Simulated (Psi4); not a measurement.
# Si4H10 (SMILES [SiH3][SiH]([SiH3])[SiH3]) at B3LYP/6-31G(d) (Cartesian functions)

Aim: the vertical ionisation energy of Si4H10 at B3LYP/6-31G* (Cartesian functions), from 2 runs. 

The calculation is run with Psi4 1.11.

1 further run of the same task is left out (set aside as unsound or not needed). Runs told in other sessions of the task aren't counted.

## 1. The system as given

Si4H10 has 14 atoms, charge 0, and is taken as a singlet. SMILES: `[SiH3][SiH]([SiH3])[SiH3]`. The shape is that of a PBE0-D4/def2-TZVP optimisation.

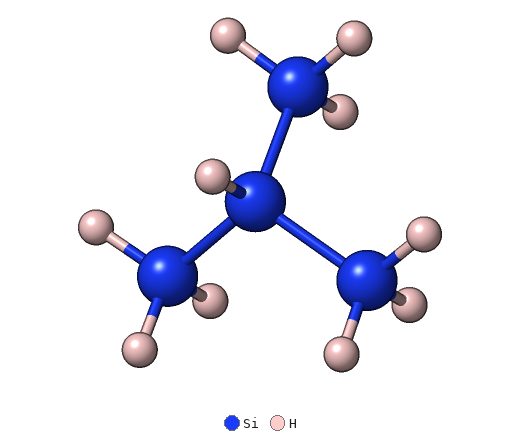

The structure, seen from a chosen angle (silicon blue, hydrogen pink).

## 2. Energy and gradient at B3LYP/6-31G(d) (Cartesian functions)

File job.inp:

```
memory 2200 mb

molecule {
  0 1
  Si    -1.586600     0.449770    -1.468220
  Si    -0.437700    -0.033320     0.509060
  Si     1.124000     1.651140     0.941090
  Si     0.660040    -2.085920     0.297480
  H     -2.588800    -0.607930    -1.768740
  H     -2.287510     1.758070    -1.365710
  H     -0.615640     0.517850    -2.593590
  H     -1.409520    -0.107160     1.639330
  H      2.091010     1.722300    -0.187470
  H      1.875310     1.366450     2.193260
  H      0.452630     2.971990     1.075490
  H      1.404530    -2.417500     1.542160
  H      1.628750    -2.008150    -0.829180
  H     -0.310500    -3.177580     0.015050
  symmetry c1
}

set {
  puream               false
  e_convergence        1e-09
  d_convergence        1e-08
  scf_type             pk
  dft_radial_points    99
  dft_spherical_points 590
}

E, wfn = gradient('b3lyp/6-31G*', return_wfn=True)
oeprop(wfn, 'QUADRUPOLE', 'MULLIKEN_CHARGES', 'DIPOLE', title='B3LYP')
```

Run with:

```sh
$ psi4 -n 1 job.inp job.out
```

job.out:

```text
Psi4 1.11 release

gradient() will perform analytic gradient computation.

   => Loading Basis Set <=

    Name: 6-31G*
    Role: ORBITAL
    Keyword: BASIS

         ---------------------------------------------------------
                                   SCF
                              RKS Reference
                        1 Threads,   2098 MiB Core
         ---------------------------------------------------------

  ==> Geometry <==

    Molecular point group: c1
    Full point group: C1

    Geometry (in Angstrom), charge = 0, multiplicity = 1:

       Center              X                  Y                   Z               Mass
    ------------   -----------------  -----------------  -----------------  -----------------
         SI          -1.533482440283     0.453822380837    -1.529993067554    27.976926534650
         SI          -0.384582440283    -0.029267619163     0.447286932446    27.976926534650
         SI           1.177117559717     1.655192380837     0.879316932446    27.976926534650
         SI           0.713157559717    -2.081867619163     0.235706932446    27.976926534650
         H           -2.535682440283    -0.603877619163    -1.830513067554     1.007825032230
         H           -2.234392440283     1.762122380837    -1.427483067554     1.007825032230
         H           -0.562522440283     0.521902380837    -2.655363067554     1.007825032230
         H           -1.356402440283    -0.103107619163     1.577556932446     1.007825032230
         H            2.144127559717     1.726352380837    -0.249243067554     1.007825032230
         H            1.928427559717     1.370502380837     2.131486932446     1.007825032230
         H            0.505747559717     2.976042380837     1.013716932446     1.007825032230
         H            1.457647559717    -2.413447619163     1.480386932446     1.007825032230
         H            1.681867559717    -2.004097619163    -0.890953067554     1.007825032230
         H           -0.257382440283    -3.173527619163    -0.046723067554     1.007825032230

  Running in c1 symmetry.

  Rotational constants: A =      0.06296  B =      0.06295  C =      0.03484 [cm^-1]
  Rotational constants: A =   1887.35063  B =   1887.27211  C =   1044.61722 [MHz]
  Nuclear repulsion =  328.836297667382325

  Charge       = 0
  Multiplicity = 1
  Electrons    = 66
  Nalpha       = 33
  Nbeta        = 33

  ==> Algorithm <==

  SCF Algorithm Type is PK.
  DIIS enabled.
  MOM disabled.
  Fractional occupation disabled.
  Guess Type is SAD.
  Energy threshold   = 1.00e-09
  Density threshold  = 1.00e-08
  Integral threshold = 1.00e-12

  ==> Primary Basis <==

  Basis Set: 6-31G*
    Blend: 6-31G*
    Number of shells: 52
    Number of basis functions: 96
    Number of Cartesian functions: 96
    Spherical Harmonics?: false
    Max angular momentum: 2

  ==> DFT Potential <==

   => LibXC <=

    Version 7.1.2

   => Composite Functional: B3LYP <=

    B3LYP Hyb-GGA Exchange-Correlation Functional

    Deriv               =              1
    GGA                 =           TRUE
    Meta                =          FALSE

    Exchange Hybrid     =           TRUE
    MP2 Hybrid          =          FALSE

   => Exchange Functionals <=

    0.0800   Slater exchange
    0.7200         Becke 88

   => Exact (HF) Exchange <=

    0.2000               HF

   => Correlation Functionals <=

    0.1900   Vosko, Wilk & Nusair (VWN5_RPA)
    0.8100   Lee, Yang & Parr

   => LibXC Density Thresholds  <==

    XC_HYB_GGA_XC_B3LYP:  1.00E-15

   => Molecular Quadrature <=

    Radial Scheme          =       TREUTLER
    Pruning Scheme         =           NONE
    Nuclear Scheme         =       TREUTLER

    Blocking Scheme        =         OCTREE
    BS radius alpha        =              1
    Pruning alpha          =              1
    Radial Points          =             99
    Spherical Points       =            590
    Total Points           =         768639
    Total Blocks           =           5354
    Max Points             =            256
    Max Functions          =             93
    Weights Tolerance      =       1.00E-15

  ==> Integral Setup <==

  Using in-core PK algorithm.
   Calculation information:
      Number of atoms:                  14
      Number of AO shells:              52
      Number of primitives:            148
      Number of atomic orbitals:        96
      Number of basis functions:        96

      Integral cutoff                 1.00e-12
      Number of threads:                 1

  Performing in-core PK
  Using 21682992 doubles for integral storage.
  We computed 768687 shell quartets total.
  Whereas there are 950131 unique shell quartets.

  ==> DiskJK: Disk-Based J/K Matrices <==

    J tasked:                  Yes
    K tasked:                  Yes
    wK tasked:                  No
    Memory [MiB]:              648
    Schwarz Cutoff:          1E-12

  Cached 50.0% of DFT collocation blocks in 0.790 [GiB].

  Minimum eigenvalue in the overlap matrix is 4.3164875618E-03.
  Reciprocal condition number of the overlap matrix is 6.8419846858E-04.
    Using symmetric orthogonalization.

  ==> Pre-Iterations <==

  SCF Guess: Superposition of Atomic Densities via on-the-fly atomic UHF (no occupation information).

   -------------------------
    Irrep   Nso     Nmo
   -------------------------
     A         96      96
   -------------------------
    Total      96      96
   -------------------------

  ==> Iterations <==

                        Total Energy        Delta E     RMS |[F,P]|

   @RKS iter SAD: -1163.26769266439214   -1.16327e+03   0.00000e+00
   @RKS iter   1: -1163.88713667228444   -6.19444e-01   3.43831e-03 ADIIS/DIIS
   @RKS iter   2: -1163.92839199048035   -4.12553e-02   2.69529e-03 ADIIS/DIIS
   @RKS iter   3: -1163.98257430362651   -5.41823e-02   4.11139e-04 ADIIS/DIIS
   @RKS iter   4: -1163.98384998006577   -1.27568e-03   9.09184e-05 DIIS
   @RKS iter   5: -1163.98390854184800   -5.85618e-05   1.43501e-05 DIIS
   @RKS iter   6: -1163.98390979325518   -1.25141e-06   3.70951e-06 DIIS
   @RKS iter   7: -1163.98390991091992   -1.17665e-07   6.00094e-07 DIIS
   @RKS iter   8: -1163.98390991418955   -3.26963e-09   3.03136e-08 DIIS
   @RKS iter   9: -1163.98390991419933   -9.77707e-12   3.70083e-09 DIIS
  Energy and wave function converged.

  ==> Post-Iterations <==

   Electrons on quadrature grid:
      Ntotal   =   66.0000041995 ; deviation = 4.200e-06

    Orbital Energies [Eh]
    ---------------------

    Doubly Occupied:

       1A    -66.126869     2A    -66.126868     3A    -66.126855
       4A    -66.120064     5A     -5.281199     6A     -5.281198
       7A     -5.281170     8A     -5.274620     9A     -3.639288
      10A     -3.639283    11A     -3.639282    12A     -3.639215
      13A     -3.639214    14A     -3.639208    15A     -3.639202
      16A     -3.639200    17A     -3.639199    18A     -3.632664
      19A     -3.632585    20A     -3.632585    21A     -0.588675
      22A     -0.538679    23A     -0.538678    24A     -0.469679
      25A     -0.372063    26A     -0.361858    27A     -0.361848
      28A     -0.352914    29A     -0.352899    30A     -0.349393
      31A     -0.323110    32A     -0.284064    33A     -0.284060

    Virtual:

      34A     -0.002418    35A      0.000759    36A      0.000811
      37A      0.017782    38A      0.022401    39A      0.022513
      40A      0.076585    41A      0.076611    42A      0.099854
      43A      0.122034    44A      0.126112    45A      0.126196
      46A      0.127351    47A      0.177605    48A      0.177621
      49A      0.178880    50A      0.218526    51A      0.231190
      52A      0.231200    53A      0.249668    54A      0.249686
      55A      0.269904    56A      0.271455    57A      0.301406
      58A      0.308600    59A      0.308613    60A      0.451466
      61A      0.451673    62A      0.485134    63A      0.485287
      64A      0.501405    65A      0.569041    66A      0.593408
      67A      0.593412    68A      0.636180    69A      0.636259
      70A      0.657647    71A      0.680350    72A      0.680355
      73A      0.688341    74A      0.698306    75A      0.698993
      76A      0.699016    77A      0.712422    78A      0.772702
      79A      0.772755    80A      0.786860    81A      0.901347
      82A      0.901356    83A      1.047700    84A      1.127982
      85A      1.127996    86A      1.144410    87A      1.144425
      88A      1.147412    89A      1.174160    90A      1.189736
      91A      1.191021    92A      1.191057    93A      2.787759
      94A      2.907006    95A      2.907009    96A      2.976028

    Final Occupation by Irrep:
              A
    DOCC [    33 ]
    NA   [    33 ]
    NB   [    33 ]

  @RKS Final Energy: -1163.98390991419933

   => Energetics <=

    Nuclear Repulsion Energy =            328.8362976673823255
    One-Electron Energy =               -2266.5362673403806184
    Two-Electron Energy =                 844.1699117297539487
    DFT Exchange-Correlation Energy =     -70.4538519709549291
    Empirical Dispersion Energy =           0.0000000000000000
    VV10 Nonlocal Energy =                  0.0000000000000000
    Total Energy =                      -1163.9839099141993302

Computation Completed

Properties will be evaluated at   0.000000,   0.000000,   0.000000 [a0]

Properties computed using the SCF density matrix

 Multipole Moments:

 ------------------------------------------------------------------------------------
     Multipole            Electronic (a.u.)      Nuclear  (a.u.)        Total (a.u.)
 ------------------------------------------------------------------------------------

 L = 1.  Multiply by 2.5417464519 to convert [e a0] to [Debye]
 Dipole X            :         -0.7587619            0.7225915           -0.0361705
 Dipole Y            :         -0.0579248            0.0551368           -0.0027880
 Dipole Z            :          0.8824031           -0.8403281            0.0420751
 Magnitude           :                                                    0.0555553

 ------------------------------------------------------------------------------------

	total time  =         16 seconds =       0.27 minutes

         ------------------------------------------------------------
                                   SCF GRAD
         ------------------------------------------------------------

  ==> Geometry <==

    Molecular point group: c1
    Full point group: C1

    Geometry (in Angstrom), charge = 0, multiplicity = 1:

       Center              X                  Y                   Z               Mass
    ------------   -----------------  -----------------  -----------------  -----------------
         SI          -1.533482440283     0.453822380837    -1.529993067554    27.976926534650
         SI          -0.384582440283    -0.029267619163     0.447286932446    27.976926534650
         SI           1.177117559717     1.655192380837     0.879316932446    27.976926534650
         SI           0.713157559717    -2.081867619163     0.235706932446    27.976926534650
         H           -2.535682440283    -0.603877619163    -1.830513067554     1.007825032230
         H           -2.234392440283     1.762122380837    -1.427483067554     1.007825032230
         H           -0.562522440283     0.521902380837    -2.655363067554     1.007825032230
         H           -1.356402440283    -0.103107619163     1.577556932446     1.007825032230
         H            2.144127559717     1.726352380837    -0.249243067554     1.007825032230
         H            1.928427559717     1.370502380837     2.131486932446     1.007825032230
         H            0.505747559717     2.976042380837     1.013716932446     1.007825032230
         H            1.457647559717    -2.413447619163     1.480386932446     1.007825032230
         H            1.681867559717    -2.004097619163    -0.890953067554     1.007825032230
         H           -0.257382440283    -3.173527619163    -0.046723067554     1.007825032230

  Nuclear repulsion =  328.836297667382325

  ==> Basis Set <==

  Basis Set: 6-31G*
    Blend: 6-31G*
    Number of shells: 52
    Number of basis functions: 96
    Number of Cartesian functions: 96
    Spherical Harmonics?: false
    Max angular momentum: 2

  ==> DirectJKGrad: Integral-Direct SCF Gradients <==

    Gradient:                    1
    J tasked:                  Yes
    K tasked:                  Yes
    wK tasked:                  No
    Integrals threads:           1
    Schwarz Cutoff:          1E-12

  ==> DFT Potential <==

   => LibXC <=

    Version 7.1.2

   => Composite Functional: B3LYP <=

    B3LYP Hyb-GGA Exchange-Correlation Functional

    Deriv               =              1
    GGA                 =           TRUE
    Meta                =          FALSE

    Exchange Hybrid     =           TRUE
    MP2 Hybrid          =          FALSE

   => Exchange Functionals <=

    0.0800   Slater exchange
    0.7200         Becke 88

   => Exact (HF) Exchange <=

    0.2000               HF

   => Correlation Functionals <=

    0.1900   Vosko, Wilk & Nusair (VWN5_RPA)
    0.8100   Lee, Yang & Parr

   => LibXC Density Thresholds  <==

    XC_HYB_GGA_XC_B3LYP:  1.00E-15

   => Molecular Quadrature <=

    Radial Scheme          =       TREUTLER
    Pruning Scheme         =           NONE
    Nuclear Scheme         =       TREUTLER

    Blocking Scheme        =         OCTREE
    BS radius alpha        =              1
    Pruning alpha          =              1
    Radial Points          =             99
    Spherical Points       =            590
    Total Points           =         768639
    Total Blocks           =           5354
    Max Points             =            256
    Max Functions          =             93
    Weights Tolerance      =       1.00E-15

  -Total Gradient:
     Atom            X                  Y                   Z
    ------   -----------------  -----------------  -----------------
       1        0.001585120286    -0.000424976542     0.001328353372
       2        0.001052259771     0.000079934320    -0.001219713231
       3       -0.001008099098    -0.001576427210    -0.000979946616
       4       -0.000564660304     0.002000120668    -0.000369190612
       5        0.000563833471     0.000098366310     0.000670688669
       6        0.000500127204    -0.000446230677     0.000578525784
       7        0.000154457472    -0.000161339020     0.000819971636
       8        0.000501128309     0.000038818656    -0.000581588072
       9       -0.000666364629    -0.000526114273     0.000095474894
      10       -0.000648024849    -0.000439855080    -0.000406836749
      11       -0.000321776391    -0.000807837877    -0.000151092765
      12       -0.000508932569     0.000691481840    -0.000213437479
      13       -0.000527385672     0.000606452344     0.000290298809
      14       -0.000111721223     0.000863529473     0.000137677609

	total time  =          7 seconds =       0.12 minutes

Properties will be evaluated at   0.000000,   0.000000,   0.000000 [a0]

Properties computed using the B3LYP density matrix

 Multipole Moments:

 ------------------------------------------------------------------------------------
     Multipole            Electronic (a.u.)      Nuclear  (a.u.)        Total (a.u.)
 ------------------------------------------------------------------------------------

 L = 1.  Multiply by 2.5417464519 to convert [e a0] to [Debye]
 Dipole X            :         -0.7587619            0.7225915           -0.0361705
 Dipole Y            :         -0.0579248            0.0551368           -0.0027880
 Dipole Z            :          0.8824031           -0.8403281            0.0420751
 Magnitude           :                                                    0.0555553

 L = 2.  Multiply by 1.3450342976 to convert [e a0^2] to [Debye ang]
 Quadrupole XX       :       -361.9919543          316.6870720          -45.3048823
 Quadrupole XY       :         13.8649559          -13.8421610            0.0227949
 Quadrupole XZ       :       -211.8539871          211.5075811           -0.3464060
 Quadrupole YY       :       -543.0843103          497.4836551          -45.6006552
 Quadrupole YZ       :        -16.1401624           16.1140134           -0.0261490
 Quadrupole ZZ       :       -297.7613689          252.5615503          -45.1998186
 Traceless XX        :         38.9539235          -38.8903538            0.0635697
 Traceless YY        :       -142.1384325          141.9062293           -0.2322032
 Traceless ZZ        :        103.1845089         -103.0158755            0.1686334

 ------------------------------------------------------------------------------------
  Mulliken Charges: (a.u.)
   Center  Symbol    Alpha    Beta     Spin     Total
       1    SI     6.90546  6.90546  0.00000  0.18909
       2    SI     7.03107  7.03107  0.00000 -0.06214
       3    SI     6.90545  6.90545  0.00000  0.18910
       4    SI     6.90547  6.90547  0.00000  0.18907
       5     H     0.52601  0.52601  0.00000 -0.05203
       6     H     0.52604  0.52604  0.00000 -0.05207
       7     H     0.52622  0.52622  0.00000 -0.05244
       8     H     0.51775  0.51775  0.00000 -0.03549
       9     H     0.52623  0.52623  0.00000 -0.05245
      10     H     0.52603  0.52603  0.00000 -0.05206
      11     H     0.52602  0.52602  0.00000 -0.05204
      12     H     0.52602  0.52602  0.00000 -0.05204
      13     H     0.52621  0.52621  0.00000 -0.05242
      14     H     0.52603  0.52603  0.00000 -0.05206

   Total alpha = 33.00000, Total beta = 33.00000, Total charge =  0.00000

    Psi4 run time: 0:00:23.78
```

Run time: 25 s. Hardware: 1 thread of Intel Xeon 6975P-C (Granite Rapids), shared host; peak memory 1.2 GiB.

(Continued in part 2 of 2.)
